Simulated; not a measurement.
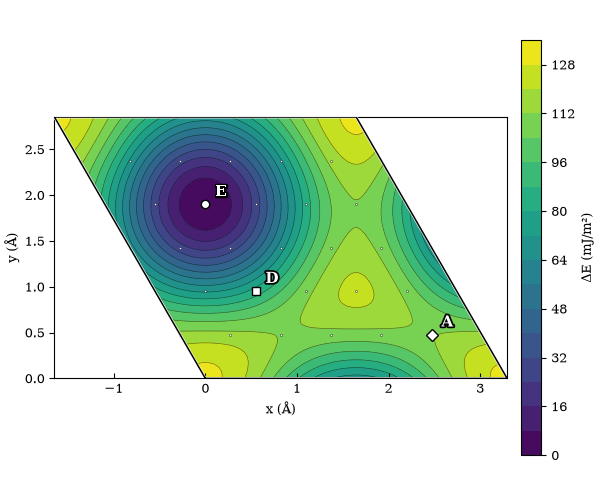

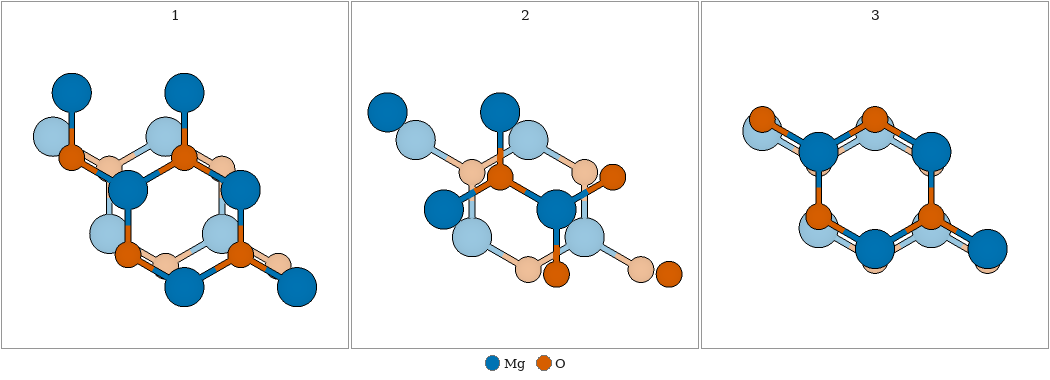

A bilayer of two MgO sheets of the honeycomb type, the upper one turned by 180 degrees about the normal (4 atoms in the cell). 
- The upper layer of a bilayer is slid over the lower one; relaxed at each slide: nothing; the origin of the map has Mg3 above Mg1; the distance between the facing planes is held at 3.85 Å.
- Places are given modulo a cell vector. The map is drawn in real space over the plane of the slide.
- Grid: 6 × 6 points; 10 points were computed and 26 follow by symmetry.
- Energies are in mJ/m², from the lowest grid point.
- At a held distance the lowest stacking need not be the one that binds best once the distance relaxes.
- Level of theory: DFT PBE+D3(BJ), scalar-relativistic, plane waves, PAW. Settings: cutoff 420 eV, k-mesh 9×9×1, gaussian smearing 0.05 eV, no spin polarisation.

The picture shows filled contours, dots at the grid points, the outline of one cell of the plane, lettered points. Between grid points the surface is interpolated. The numbered pictures are the structures at these points, in random order. They are seen from 5° off the normal. The lower layer is drawn fainter.

> Which structure belongs to which point?

A is structure 2: (5/6, 1/6) of the cell vectors, 112 mJ/m²; D is structure 1: (2/6, 2/6) of the cell vectors, 84 mJ/m²; E is structure 3: (2/6, 4/6) of the cell vectors, 0 mJ/m².

The run behind this (4 atoms in its input) took 38 s of wall time on one thread of Intel Xeon 6975P-C (Granite Rapids). The command was `dft run input.yaml --threads 1 --pin off --max-ram 3072MiB --backend cpu --events-out ev --progress --plain --runs-dir out`. The host was shared, so the time is rough. The program was a development build.
